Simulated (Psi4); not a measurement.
# B3LYP/6-31G(d) (Cartesian functions) run of C2H2Cl2 (trans-1,2-dichloroethylene)

What is the vertical electron affinity of C2H2Cl2 (trans-1,2-dichloroethylene) at B3LYP/6-31G* (Cartesian functions)? The job is set up through a Python script.

The calculation is run with Psi4 1.11.

## (1) The structure to begin with

C2H2Cl2 has 6 atoms, charge 0, and is taken as a singlet. SMILES: `Cl/C=C/Cl`. The coordinates come from a PBE0-D4/def2-TZVP relaxation.

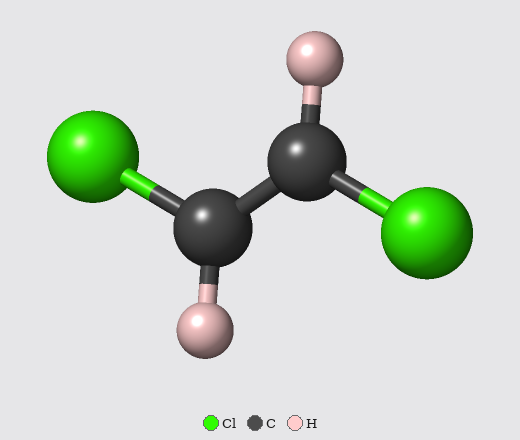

Viewed from a chosen angle; chlorine green, carbon dark grey, hydrogen pink.

## (2) Energy and gradient at B3LYP/6-31G(d) (Cartesian functions)

Input file c2h2cl2.py:

```python
import psi4

psi4.set_memory(1600000000)
psi4.set_num_threads(1)
psi4.set_output_file('c2h2cl2.out', False)

mol = psi4.geometry("""
0 1
Cl     1.726250    -0.267740     1.230110
C      0.613530    -0.235150    -0.073010
C     -0.613540     0.235140     0.072990
Cl    -1.726280     0.267740    -1.230080
H      0.994090    -0.624970    -1.007430
H     -0.994050     0.624960     1.007430
symmetry c1
no_reorient
no_com
""")

psi4.set_options({
    'reference': 'rks',
    'puream': False,
    'e_convergence': 1e-09,
    'd_convergence': 1e-08,
    'scf_type': 'pk',
    'dft_radial_points': 99,
    'dft_spherical_points': 590,
})

energy_value, wavefunction = psi4.gradient('b3lyp/6-31G*', molecule=mol, return_wfn=True)
psi4.oeprop(wavefunction, 'MAYER_INDICES', 'LOWDIN_CHARGES', 'DIPOLE')
print('gradient / Eh bohr^-1')
print(energy_value.np.round(6))
print(f'energy = {wavefunction.energy():.10f} Eh')
for k, v in sorted(psi4.core.scalar_variables().items()):
    print(f'{k:45s} {v:18.10f}')
```

The run is started by

```bash
python c2h2cl2.py
```

c2h2cl2.out:

```text
Psi4 1.11 release

gradient() will perform analytic gradient computation.

   => Loading Basis Set <=

    Name: 6-31G*
    Role: ORBITAL
    Keyword: BASIS

         ---------------------------------------------------------
                                   SCF
                              RKS Reference
                        1 Threads,   1525 MiB Core
         ---------------------------------------------------------

  ==> Geometry <==

    Molecular point group: c1
    Full point group: C1

    Geometry (in Angstrom), charge = 0, multiplicity = 1:

       Center              X                  Y                   Z               Mass
    ------------   -----------------  -----------------  -----------------  -----------------
         CL           1.726250000000    -0.267740000000     1.230110000000    34.968852682000
         C            0.613530000000    -0.235150000000    -0.073010000000    12.000000000000
         C           -0.613540000000     0.235140000000     0.072990000000    12.000000000000
         CL          -1.726280000000     0.267740000000    -1.230080000000    34.968852682000
         H            0.994090000000    -0.624970000000    -1.007430000000     1.007825032230
         H           -0.994050000000     0.624960000000     1.007430000000     1.007825032230

  Running in c1 symmetry.

  Rotational constants: A =      1.79181  B =      0.05184  C =      0.05039 [cm^-1]
  Rotational constants: A =  53717.09988  B =   1554.25640  C =   1510.54999 [MHz]
  Nuclear repulsion =  176.654994773692749

  Charge       = 0
  Multiplicity = 1
  Electrons    = 48
  Nalpha       = 24
  Nbeta        = 24

  ==> Algorithm <==

  SCF Algorithm Type is PK.
  DIIS enabled.
  MOM disabled.
  Fractional occupation disabled.
  Guess Type is SAD.
  Energy threshold   = 1.00e-09
  Density threshold  = 1.00e-08
  Integral threshold = 1.00e-12

  ==> Primary Basis <==

  Basis Set: 6-31G*
    Blend: 6-31G*
    Number of shells: 32
    Number of basis functions: 72
    Number of Cartesian functions: 72
    Spherical Harmonics?: false
    Max angular momentum: 2

  ==> DFT Potential <==

   => LibXC <=

    Version 7.1.2

   => Composite Functional: B3LYP <=

    B3LYP Hyb-GGA Exchange-Correlation Functional

    Deriv               =              1
    GGA                 =           TRUE
    Meta                =          FALSE

    Exchange Hybrid     =           TRUE
    MP2 Hybrid          =          FALSE

   => Exchange Functionals <=

    0.0800   Slater exchange
    0.7200         Becke 88

   => Exact (HF) Exchange <=

    0.2000               HF

   => Correlation Functionals <=

    0.1900   Vosko, Wilk & Nusair (VWN5_RPA)
    0.8100   Lee, Yang & Parr

   => LibXC Density Thresholds  <==

    XC_HYB_GGA_XC_B3LYP:  1.00E-15

   => Molecular Quadrature <=

    Radial Scheme          =       TREUTLER
    Pruning Scheme         =           NONE
    Nuclear Scheme         =       TREUTLER

    Blocking Scheme        =         OCTREE
    BS radius alpha        =              1
    Pruning alpha          =              1
    Radial Points          =             99
    Spherical Points       =            590
    Total Points           =         324496
    Total Blocks           =           2424
    Max Points             =            256
    Max Functions          =             67
    Weights Tolerance      =       1.00E-15

  ==> Integral Setup <==

  Using in-core PK algorithm.
   Calculation information:
      Number of atoms:                   6
      Number of AO shells:              32
      Number of primitives:             92
      Number of atomic orbitals:        72
      Number of basis functions:        72

      Integral cutoff                 1.00e-12
      Number of threads:                 1

  Performing in-core PK
  Using 6909012 doubles for integral storage.
  We computed 123432 shell quartets total.
  Whereas there are 139656 unique shell quartets.

  ==> DiskJK: Disk-Based J/K Matrices <==

    J tasked:                  Yes
    K tasked:                  Yes
    wK tasked:                  No
    Memory [MiB]:              580
    Schwarz Cutoff:          1E-12

  Cached 100.0% of DFT collocation blocks in 0.550 [GiB].

  Minimum eigenvalue in the overlap matrix is 5.5294844669E-03.
  Reciprocal condition number of the overlap matrix is 8.7075861437E-04.
    Using symmetric orthogonalization.

  ==> Pre-Iterations <==

  SCF Guess: Superposition of Atomic Densities via on-the-fly atomic UHF (no occupation information).

   -------------------------
    Irrep   Nso     Nmo
   -------------------------
     A         72      72
   -------------------------
    Total      72      72
   -------------------------

  ==> Iterations <==

                        Total Energy        Delta E     RMS |[F,P]|

   @RKS iter SAD:  -997.63328486701403   -9.97633e+02   0.00000e+00
   @RKS iter   1:  -997.65451237301204   -2.12275e-02   6.65842e-03 DIIS/ADIIS
   @RKS iter   2:  -997.60979695413744    4.47154e-02   7.64637e-03 DIIS/ADIIS
   @RKS iter   3:  -997.77411711679849   -1.64320e-01   1.10276e-03 DIIS/ADIIS
   @RKS iter   4:  -997.77743336000901   -3.31624e-03   1.80110e-04 DIIS/ADIIS
   @RKS iter   5:  -997.77752464767968   -9.12877e-05   4.00018e-05 DIIS
   @RKS iter   6:  -997.77752891545742   -4.26778e-06   3.92544e-06 DIIS
   @RKS iter   7:  -997.77752896036839   -4.49110e-08   5.73689e-07 DIIS
   @RKS iter   8:  -997.77752896145546   -1.08707e-09   1.75351e-07 DIIS
   @RKS iter   9:  -997.77752896152788   -7.24185e-11   6.98145e-08 DIIS
   @RKS iter  10:  -997.77752896153959   -1.17097e-11   2.49369e-08 DIIS
   @RKS iter  11:  -997.77752896154152   -1.93268e-12   4.54562e-10 DIIS
  Energy and wave function converged.

  ==> Post-Iterations <==

   Electrons on quadrature grid:
      Ntotal   =   48.0000000918 ; deviation = 9.178e-08

    Orbital Energies [Eh]
    ---------------------

    Doubly Occupied:

       1A   -101.565292     2A   -101.565289     3A    -10.262478
       4A    -10.261526     5A     -9.482254     6A     -9.482247
       7A     -7.246247     8A     -7.246228     9A     -7.236453
      10A     -7.236448    11A     -7.236020    12A     -7.236013
      13A     -0.909810    14A     -0.874264    15A     -0.736965
      16A     -0.599528    17A     -0.496937    18A     -0.486736
      19A     -0.415354    20A     -0.400357    21A     -0.354830
      22A     -0.329796    23A     -0.325191    24A     -0.256474

    Virtual:

      25A     -0.015628    26A      0.013233    27A      0.054949
      28A      0.109283    29A      0.191632    30A      0.255330
      31A      0.354308    32A      0.381411    33A      0.399197
      34A      0.425104    35A      0.433703    36A      0.436929
      37A      0.438961    38A      0.471794    39A      0.481756
      40A      0.550987    41A      0.601336    42A      0.605197
      43A      0.770816    44A      0.774881    45A      0.832412
      46A      0.837864    47A      0.838408    48A      0.847033
      49A      0.855381    50A      0.868978    51A      0.877273
      52A      0.878241    53A      0.983113    54A      1.043732
      55A      1.072622    56A      1.088337    57A      1.179519
      58A      1.283310    59A      1.432710    60A      1.599817
      61A      1.874997    62A      1.923088    63A      1.971689
      64A      2.052740    65A      2.276970    66A      2.335531
      67A      2.638314    68A      2.673701    69A      4.022756
      70A      4.111852    71A      4.298975    72A      4.347776

    Final Occupation by Irrep:
              A
    DOCC [    24 ]
    NA   [    24 ]
    NB   [    24 ]

  @RKS Final Energy:  -997.77752896154152

   => Energetics <=

    Nuclear Repulsion Energy =            176.6549947736927493
    One-Electron Energy =               -1725.3175276827778362
    Two-Electron Energy =                 605.7498723185432254
    DFT Exchange-Correlation Energy =     -54.8648683709997584
    Empirical Dispersion Energy =           0.0000000000000000
    VV10 Nonlocal Energy =                  0.0000000000000000
    Total Energy =                       -997.7775289615415204

Computation Completed

Properties will be evaluated at   0.000000,   0.000000,   0.000000 [a0]

Properties computed using the SCF density matrix

 Multipole Moments:

 ------------------------------------------------------------------------------------
     Multipole            Electronic (a.u.)      Nuclear  (a.u.)        Total (a.u.)
 ------------------------------------------------------------------------------------

 L = 1.  Multiply by 2.5417464519 to convert [e a0] to [Debye]
 Dipole X            :          0.0009793           -0.0010016           -0.0000223
 Dipole Y            :          0.0001350           -0.0001323            0.0000028
 Dipole Z            :         -0.0007734            0.0007370           -0.0000364
 Magnitude           :                                                    0.0000427

 ------------------------------------------------------------------------------------

	total time  =          6 seconds =       0.10 minutes

         ------------------------------------------------------------
                                   SCF GRAD
         ------------------------------------------------------------

  ==> Geometry <==

    Molecular point group: c1
    Full point group: C1

    Geometry (in Angstrom), charge = 0, multiplicity = 1:

       Center              X                  Y                   Z               Mass
    ------------   -----------------  -----------------  -----------------  -----------------
         CL           1.726250000000    -0.267740000000     1.230110000000    34.968852682000
         C            0.613530000000    -0.235150000000    -0.073010000000    12.000000000000
         C           -0.613540000000     0.235140000000     0.072990000000    12.000000000000
         CL          -1.726280000000     0.267740000000    -1.230080000000    34.968852682000
         H            0.994090000000    -0.624970000000    -1.007430000000     1.007825032230
         H           -0.994050000000     0.624960000000     1.007430000000     1.007825032230

  Nuclear repulsion =  176.654994773692749

  ==> Basis Set <==

  Basis Set: 6-31G*
    Blend: 6-31G*
    Number of shells: 32
    Number of basis functions: 72
    Number of Cartesian functions: 72
    Spherical Harmonics?: false
    Max angular momentum: 2

  ==> DirectJKGrad: Integral-Direct SCF Gradients <==

    Gradient:                    1
    J tasked:                  Yes
    K tasked:                  Yes
    wK tasked:                  No
    Integrals threads:           1
    Schwarz Cutoff:          1E-12

  ==> DFT Potential <==

   => LibXC <=

    Version 7.1.2

   => Composite Functional: B3LYP <=

    B3LYP Hyb-GGA Exchange-Correlation Functional

    Deriv               =              1
    GGA                 =           TRUE
    Meta                =          FALSE

    Exchange Hybrid     =           TRUE
    MP2 Hybrid          =          FALSE

   => Exchange Functionals <=

    0.0800   Slater exchange
    0.7200         Becke 88

   => Exact (HF) Exchange <=

    0.2000               HF

   => Correlation Functionals <=

    0.1900   Vosko, Wilk & Nusair (VWN5_RPA)
    0.8100   Lee, Yang & Parr

   => LibXC Density Thresholds  <==

    XC_HYB_GGA_XC_B3LYP:  1.00E-15

   => Molecular Quadrature <=

    Radial Scheme          =       TREUTLER
    Pruning Scheme         =           NONE
    Nuclear Scheme         =       TREUTLER

    Blocking Scheme        =         OCTREE
    BS radius alpha        =              1
    Pruning alpha          =              1
    Radial Points          =             99
    Spherical Points       =            590
    Total Points           =         324496
    Total Blocks           =           2424
    Max Points             =            256
    Max Functions          =             67
    Weights Tolerance      =       1.00E-15

  -Total Gradient:
     Atom            X                  Y                   Z
    ------   -----------------  -----------------  -----------------
       1       -0.009918547701     0.000617911654    -0.010421350645
       2       -0.001195938561     0.002870037263     0.008930417109
       3        0.001186639752    -0.002869533699    -0.008938883367
       4        0.009925099201    -0.000618234821     0.010429617900
       5       -0.000855537723     0.000648195137     0.001268430571
       6        0.000858284485    -0.000648376056    -0.001268230658

	total time  =          2 seconds =       0.03 minutes

Properties will be evaluated at   0.000000,   0.000000,   0.000000 [a0]
OEProp: No title given, name of density matrix used for the following properties is 'SCF density'

 Multipole Moments:

 ------------------------------------------------------------------------------------
     Multipole            Electronic (a.u.)      Nuclear  (a.u.)        Total (a.u.)
 ------------------------------------------------------------------------------------

 L = 1.  Multiply by 2.5417464519 to convert [e a0] to [Debye]
 Dipole X            :          0.0009793           -0.0010016           -0.0000223
 Dipole Y            :          0.0001350           -0.0001323            0.0000028
 Dipole Z            :         -0.0007734            0.0007370           -0.0000364
 Magnitude           :                                                    0.0000427

 ------------------------------------------------------------------------------------
  Lowdin Charges: (a.u.)
   Center  Symbol    Alpha    Beta     Spin     Total
       1    CL     8.47320  8.47320  0.00000  0.05360
       2     C     3.11823  3.11823  0.00000 -0.23647
       3     C     3.11824  3.11824  0.00000 -0.23647
       4    CL     8.47319  8.47319  0.00000  0.05362
       5     H     0.40857  0.40857  0.00000  0.18286
       6     H     0.40857  0.40857  0.00000  0.18286

  Total alpha = 24.00000, Total beta = 24.00000, Total charge = -0.00000

  Mayer Bond Indices:

  Irrep: 1 Size: 6 x 6

                 1                   2                   3                   4                   5

    1     0.00000000000000     1.04009653120578     0.04580877306712     0.03253386898427    -0.00067093164844
    2     1.04009653120578     0.00000000000000     1.86952987871216     0.04581263747211     0.91288202971917
    3     0.04580877306712     1.86952987871216     0.00000000000000     1.04010493098535    -0.00941832933497
    4     0.03253386898427     0.04581263747211     1.04010493098535     0.00000000000000     0.00529417286122
    5    -0.00067093164844     0.91288202971917    -0.00941832933497     0.00529417286122     0.00000000000000
    6     0.00529513498503    -0.00941859785431     0.91288032437755    -0.00066990137177     0.01097146222087

                 6

    1     0.00529513498503
    2    -0.00941859785431
    3     0.91288032437755
    4    -0.00066990137177
    5     0.01097146222087
    6     0.00000000000000

  Atomic Valences:

 #  #
 Irrep: 1
      1:    1.123063376593755
      2:    3.858902479254912
      3:    3.858905577807212
      4:    1.123075708931185
      5:    0.919058403817836
      6:    0.919058422357369
```

On the terminal:

```text
gradient / Eh bohr^-1
[[-0.009919  0.000618 -0.010421]
 [-0.001196  0.00287   0.00893 ]
 [ 0.001187 -0.00287  -0.008939]
 [ 0.009925 -0.000618  0.01043 ]
 [-0.000856  0.000648  0.001268]
 [ 0.000858 -0.000648 -0.001268]]
energy = -997.7775289615 Eh
CURRENT ENERGY                                   -997.7775289615
CURRENT REFERENCE ENERGY                         -997.7775289615
DD SOLVATION ENERGY                                 0.0000000000
DFT FUNCTIONAL TOTAL ENERGY                      -997.7775289615
DFT TOTAL ENERGY                                 -997.7775289615
DFT VV10 ENERGY                                     0.0000000000
DFT XC ENERGY                                     -54.8648683710
GRID ELECTRONS ALPHA                               24.0000000459
GRID ELECTRONS BETA                                24.0000000459
GRID ELECTRONS TOTAL                               48.0000000918
NUCLEAR REPULSION ENERGY                          176.6549947737
ONE-ELECTRON ENERGY                             -1725.3175276828
PCM POLARIZATION ENERGY                             0.0000000000
PE ENERGY                                           0.0000000000
SCF ITERATION ENERGY                             -997.7775289615
SCF ITERATIONS                                     11.0000000000
SCF TOTAL ENERGY                                 -997.7775289615
TWO-ELECTRON ENERGY                               605.7498723185
XC GRID RADIAL POINTS                              99.0000000000
XC GRID SPHERICAL POINTS                          590.0000000000
XC GRID TOTAL POINTS                           324496.0000000000
```

It took 9 s on 1 thread of Intel Xeon 6975P-C (Granite Rapids), shared host; peak memory 0.84 GiB.

(Part 1 of 2 ends here.)
